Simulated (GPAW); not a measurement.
# Bands of CuCl along high-symmetry lines

A single layer of CuCl with a hexagonal cell, flat, with a = 3.894 Å in the plane. These bands were calculated in GPAW with the PBE functional (a plane-wave cutoff of 600 eV). Dots are the computed points. Zero is the top of the valence band.

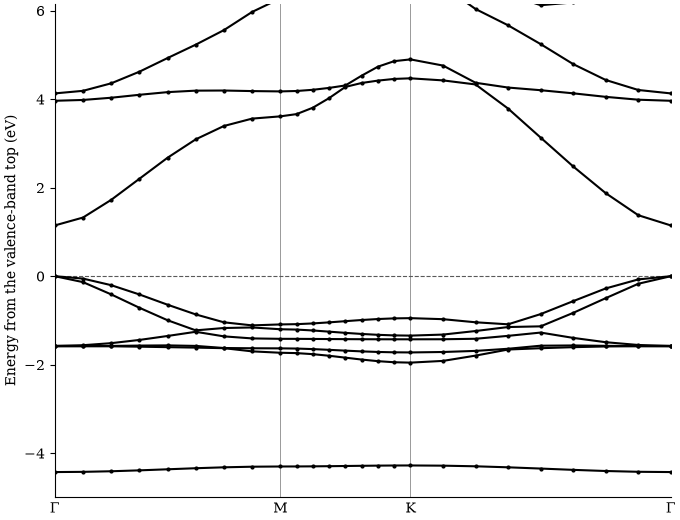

Both band edges lie at Γ on this path. The gap is 1.15 eV and direct on this path, to within 0.01 eV. The top valence bands (5 of them) reach down to −2.0 eV. A gap of 2.3 eV parts them from the next set. Gaps from PBE tend to fall short of measured ones, often by a third or more.

| point | highest filled (eV) | lowest empty (eV) | difference (eV) |
| --- | --- | --- | --- |
| Γ | 0.00 | 1.15 | 1.15 |
| M | −1.09 | 3.61 | 4.70 |
| K | −0.95 | 4.47 | 5.42 |

Wall times in the study that this comes from, which may hold more runs than are used here (GPAW, PBE, CuCl, 2 atoms, cutoff 600 eV), all on 4 MPI ranks of Arm Neoverse V1, shared host:

| run | k-mesh | wall time |
| --- | --- | --- |
| SCF | 9×9×1 | 8.5 s |
| bands | – | 15 s |

Each time is that of one step. Some steps read the files of earlier runs, which need not all be listed here.
